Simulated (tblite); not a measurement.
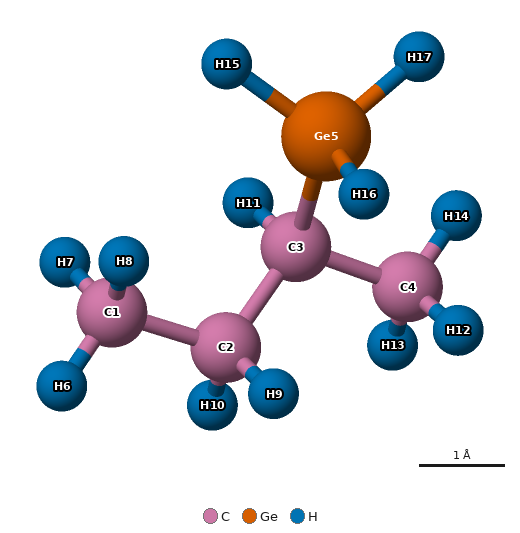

**Figure 1.** The starting structure (ball-and-stick view, seen at a tilt; atoms are numbered from 1 in the order of the input). Sticks mark near contacts.

**C4H12Ge: molecular dynamics**

System: C4H12Ge, SMILES CC[C@H](C)[GeH3].
Method: GFN2-xTB Langevin dynamics, gas phase (tblite 0.8.0).

### Input file
```
{"job": {"kind": "md", "xc": "GFN2-xTB", "basis": "xTB", "temperature": 400, "steps": 2000, "every": 50}, "charge": 0, "multiplicity": 1}
C     -1.305888     1.612510    -0.011835
C     -1.100323     0.153964     0.368793
C      0.053991    -0.493423    -0.391892
C      0.191111    -1.962756    -0.005304
Ge     1.784128     0.446339    -0.086547
H     -2.177965     2.022184     0.493105
H     -1.450934     1.710406    -1.086258
H     -0.436094     2.204746     0.273481
H     -0.904312     0.084441     1.442368
H     -2.018802    -0.406427     0.167367
H     -0.169451    -0.439055    -1.462864
H      0.426711    -2.057810     1.054294
H     -0.736692    -2.501437    -0.197269
H      0.987640    -2.440037    -0.574761
H      1.914007     1.742796    -0.826205
H      2.003696     0.742259     1.365470
H      2.932179    -0.406670    -0.531851
```

The first line tells a small driver script what to run in tblite; the rest is the geometry in Å.

Run on 1 CPU thread, shared host.

Run as:
```bash
OMP_NUM_THREADS=1 python <driver script> task.json out
```

### What the program printed
```
t/fs     T/K      E/eV
    0.0   345.3   -451.59932
   25.0   265.5   -450.93615
   50.0   346.9   -450.81976
   75.0   369.1   -450.62998
  100.0   359.7   -450.89687
  125.0   378.5   -450.67289
  150.0   492.5   -450.95434
  175.0   503.4   -450.70494
  200.0   666.1   -450.75858
  225.0   450.1   -450.10102
  250.0   570.0   -450.66474
  275.0   467.7   -450.62472
  300.0   432.7   -450.48071
  325.0   377.1   -450.56478
  350.0   448.5   -450.56625
  375.0   380.3   -450.56569
  400.0   389.6   -450.50655
  425.0   543.7   -450.79503
  450.0   429.0   -450.67515
  475.0   476.2   -450.71770
  500.0   448.2   -450.60274
  525.0   554.2   -450.56776
  550.0   580.9   -450.72377
  575.0   452.0   -450.48825
  600.0   508.1   -450.71613
  625.0   448.8   -450.67587
  650.0   370.8   -450.73678
  675.0   380.4   -450.67546
  700.0   501.2   -450.55237
  725.0   527.0   -450.38015
  750.0   495.4   -450.47993
  775.0   447.8   -450.67264
  800.0   509.3   -450.67121
  825.0   662.1   -450.83175
  850.0   484.9   -450.71185
  875.0   482.2   -450.69319
  900.0   430.8   -450.51824
  925.0   469.0   -450.56596
  950.0   452.8   -450.49226
  975.0   473.2   -450.50936
 1000.0   488.4   -450.50236
```

### Trajectory as extended XYZ (Å, eV, eV/Å), 6 of the 41 frames kept, from step=0 to step=40
```
17
Properties=species:S:1:pos:R:3:forces:R:3 step=0 time_fs=0.0 energy=-451.59932 temperature=345.3
C    -1.3059    1.6125   -0.0118   -0.0010   0.0032   0.0019
C    -1.1003    0.1540    0.3688    0.0022   0.0008   0.0014
C     0.0540   -0.4934   -0.3919   -0.0007  -0.0029  -0.0035
C     0.1911   -1.9628   -0.0053    0.0021   0.0018  -0.0026
Ge    1.7841    0.4463   -0.0865    0.0039  -0.0008   0.0003
H    -2.1780    2.0222    0.4931   -0.0067  -0.0001  -0.0027
H    -1.4509    1.7104   -1.0863   -0.0027  -0.0023   0.0034
H    -0.4361    2.2047    0.2735    0.0004   0.0001  -0.0003
H    -0.9043    0.0844    1.4424   -0.0003   0.0008   0.0061
H    -2.0188   -0.4064    0.1674    0.0016  -0.0002  -0.0001
H    -0.1695   -0.4391   -1.4629    0.0004   0.0006  -0.0057
H     0.4267   -2.0578    1.0543   -0.0053  -0.0001  -0.0045
H    -0.7367   -2.5014   -0.1973    0.0050   0.0022   0.0076
H     0.9876   -2.4400   -0.5748   -0.0002   0.0047  -0.0023
H     1.9140    1.7428   -0.8262    0.0027  -0.0039   0.0005
H     2.0037    0.7423    1.3655   -0.0017  -0.0001  -0.0031
H     2.9322   -0.4067   -0.5319    0.0003  -0.0038   0.0037
17
Properties=species:S:1:pos:R:3:forces:R:3 step=8 time_fs=200.0 energy=-450.75858 temperature=666.1
C    -1.4805    1.6457    0.6084   -0.0138  -0.3861  -2.0981
C    -1.0008    0.2241    0.9079    1.0308   0.4064   1.0143
C    -0.1387   -0.3634   -0.1862    1.3967  -0.1188  -1.4169
C     0.0768   -1.8729   -0.0921   -1.6183   0.2496   3.0568
Ge    1.8513    0.3887   -0.3192   -1.2440  -0.0981   0.7315
H    -1.5498    2.2193    1.5109    0.3900   0.4836   0.0905
H    -2.5015    1.6801    0.1558    0.8049  -0.1959   0.1179
H    -0.7350    2.0035   -0.1912   -1.1261   0.2878   1.4282
H    -0.3049    0.3803    1.8196   -1.2935  -0.9151  -0.9112
H    -1.8391   -0.4768    1.0538    0.3863   0.3498   0.5202
H    -0.5338   -0.1642   -1.2188   -0.0657   0.0217   0.8764
H     0.7131   -2.1163    0.8076   -0.8935   0.1259  -0.6254
H    -0.8938   -2.4461   -0.0462    0.8244   0.6061   0.2340
H     0.5802   -2.2231   -0.8997    1.4972  -0.8891  -2.4556
H     2.2448    0.7324   -1.6674    0.1139   0.0383  -1.1407
H     2.0197    1.7221    0.3197    0.0029   0.1245   0.3888
H     2.9761   -0.4848    0.1439   -0.1922  -0.0906   0.1894
17
Properties=species:S:1:pos:R:3:forces:R:3 step=16 time_fs=400.0 energy=-450.50655 temperature=389.6
C    -1.1323    1.7834    0.2479    2.0339  -0.9006   0.9076
C    -1.1982    0.2376    0.2385    3.0697   0.2430   0.9062
C     0.0469   -0.2904   -0.5294   -0.3638   0.5561  -1.0044
C     0.0803   -1.7732   -0.6864   -0.9656  -1.1599   2.3787
Ge    1.7888    0.3312    0.0416    0.5488   0.8950   0.5753
H    -1.9023    2.1396    0.8606   -0.8265   0.7455   1.0001
H    -1.3069    2.0818   -0.7284   -0.4421   0.7060  -1.9020
H    -0.0980    2.2737    0.5165   -2.0164  -1.2371  -0.0536
H    -1.0956   -0.2409    1.2282   -0.1775   0.6260   0.1103
H    -2.0993   -0.1290   -0.1542   -1.1430  -0.2246  -0.8769
H     0.0460    0.1187   -1.5377   -0.4609   0.2870  -0.4445
H    -0.3579   -2.1906    0.2328    0.6662  -0.0219   0.6710
H    -0.6156   -2.2035   -1.3154   -1.5909  -0.1522  -2.3506
H     0.9687   -2.3286   -0.8680    1.2175   0.3268  -0.0604
H     2.4981   -0.3783    1.0717    0.3497  -1.0360   0.8800
H     2.7935    0.3129   -1.0379    0.0319   0.1210  -0.4302
H     1.8240    1.6668    0.7173    0.0691   0.2260  -0.3067
17
Properties=species:S:1:pos:R:3:forces:R:3 step=24 time_fs=600.0 energy=-450.71613 temperature=508.1
C    -1.7874    1.1115    0.2596   -1.2430   0.6995  -0.2019
C    -1.0170   -0.0641    0.8328   -2.1418  -0.4128  -0.4851
C     0.0719   -0.4083   -0.1635    0.1757  -0.4108   0.9192
C     0.4239   -1.8713   -0.0489    0.2635  -0.3013  -1.0887
Ge    1.8186    0.5532   -0.2563    0.5706   0.9587   1.7701
H    -2.4735    0.7402   -0.5771    1.1627   0.8750   0.8616
H    -1.0868    1.9021   -0.0265   -0.1141  -0.2903  -0.5978
H    -2.4296    1.6411    0.9900    0.0601  -0.6571  -0.1306
H    -0.7109    0.1724    1.8303    0.5532  -0.0862   0.4859
H    -1.8400   -0.9106    0.9044    1.8289   1.0313  -0.0153
H    -0.3897   -0.3169   -1.1348   -0.0744   0.1814  -0.5299
H     0.8798   -2.2814    0.8318   -0.1312   0.4197   0.8233
H    -0.5163   -2.3826   -0.2516    0.4440  -0.6465  -0.1796
H     1.2024   -1.9857   -0.8092   -0.3776  -0.8498  -0.3476
H     2.5521    0.5965    1.1537   -0.5186  -0.2869  -0.6199
H     2.9197   -0.0726   -1.0714   -0.3681   0.0661  -0.2416
H     1.7719    2.0696   -0.4165   -0.0898  -0.2898  -0.4223
17
Properties=species:S:1:pos:R:3:forces:R:3 step=32 time_fs=800.0 energy=-450.67121 temperature=509.3
C    -1.6876    1.0422    0.6528   -0.8397   0.2463   0.8804
C    -0.8933   -0.2451    0.8161   -1.7014  -0.5319  -2.1702
C     0.0515   -0.5353   -0.3318    3.3347  -1.1769   2.4274
C     0.6339   -1.9959   -0.0730    0.5834   0.1085   0.0596
Ge    1.7298    0.6588   -0.2959   -0.9950  -0.7441  -1.4831
H    -2.5099    1.0021   -0.1420    1.3325   0.0828   1.1704
H    -0.9695    1.8263    0.4798   -0.0698   0.5314  -0.4811
H    -2.1194    1.2725    1.6718   -0.0708  -0.1662  -1.2160
H    -0.3729   -0.2545    1.7363    0.3146  -0.1836   0.8945
H    -1.6389   -1.0506    0.6892    0.2097  -0.0720   0.9464
H    -0.3721   -0.4907   -1.2637   -1.2639   0.0038  -1.9967
H     0.8902   -2.2114    0.9851   -0.5161   0.5950  -0.3611
H     0.0090   -2.8119   -0.4023   -0.7652   0.1123  -0.0295
H     1.5829   -2.2365   -0.5755   -0.0844   0.7031  -0.2971
H     2.6206   -0.1398    0.5125    0.6683   0.1015   1.0891
H     2.5444    0.6199   -1.5935   -0.4258   0.0573   0.1139
H     1.3493    2.0784   -0.1610    0.2890   0.3326   0.4534
17
Properties=species:S:1:pos:R:3:forces:R:3 step=40 time_fs=1000.0 energy=-450.50236 temperature=488.4
C    -1.0795    1.0036    1.2292   -1.8164  -0.0222   0.9649
C    -0.4538   -0.3988    1.2697   -0.5822  -0.4244  -1.5703
C     0.1654   -0.7475   -0.1271   -0.5313   1.3703  -0.2806
C     0.7300   -2.1715   -0.2313   -0.6443  -0.3026   0.6081
Ge    1.5073    0.7482   -0.5023   -0.9923   0.2333  -1.5948
H    -1.7416    1.1358    0.3126    0.9916  -0.1557   1.1109
H    -0.4591    1.8753    1.3862    0.6890  -0.1777  -0.5732
H    -1.7528    1.1019    2.1322    0.2330  -0.3391  -0.8640
H     0.3231   -0.5361    2.0299   -0.5467   0.1049   0.0882
H    -1.3391   -1.1121    1.3607    1.2773   0.5773   0.4408
H    -0.7103   -0.5119   -0.8181    1.1143  -0.8365   0.3277
H     0.7734   -2.6243    0.8485   -0.0263   0.5148  -2.1881
H     0.0141   -2.6987   -0.9043    0.6969  -0.2638   0.8518
H     1.7305   -2.2103   -0.7200   -0.7056   0.0360   0.5952
H     2.0282    0.8903    0.8179    0.9255   0.5564   1.1611
H     2.5955    0.9234   -1.6012   -0.2892  -0.6359   0.5547
H     0.6746    1.9691   -0.9274    0.2068  -0.2350   0.3676
```

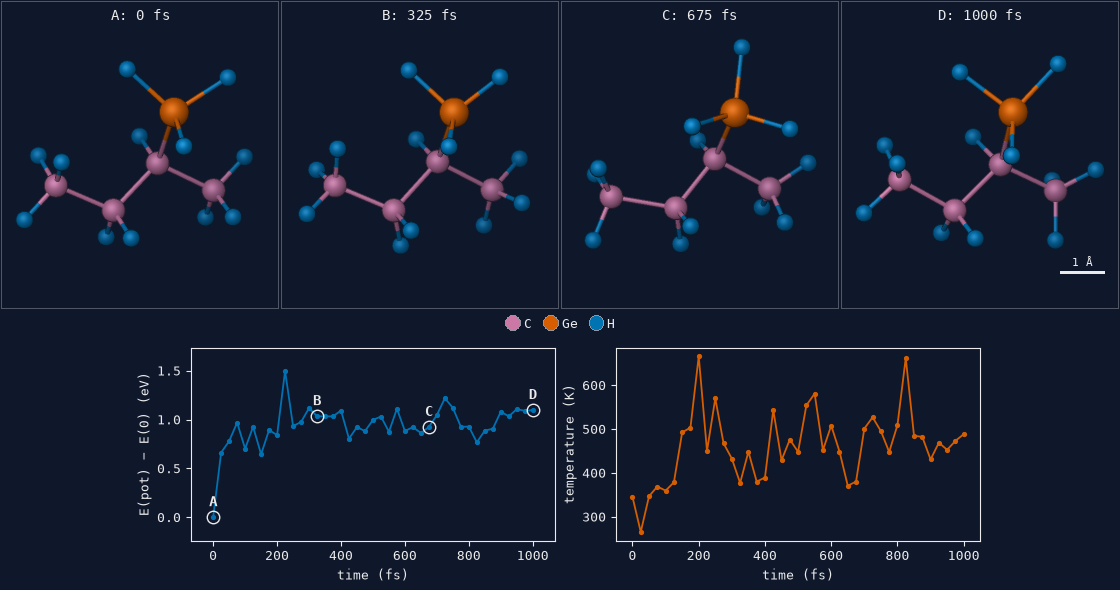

**Figure 2.** Frames of the molecular dynamics (ball-and-stick, seen at a tilt) above the curves, on which the letters mark them. The trajectory kept here has 41 frames over 1000 fs. The temperature starts at 345 K, ranges from 266 to 666 K and averages 484 K over the second half. The potential energy ends 1.097 eV above its first value. After an unweighted best fit of the last frame on the first, the root-mean-square displacement is 1.30 Å, and H17 has moved furthest (2.43 Å).

### Results in brief

| quantity | value |
| --- | --- |
| outcome | finished |
| mean temperature over the second half | 484 K |
| trajectory | 41 frames kept, 1000 fs |
| wall time | 34 s |
| peak memory | 0.19 GiB |
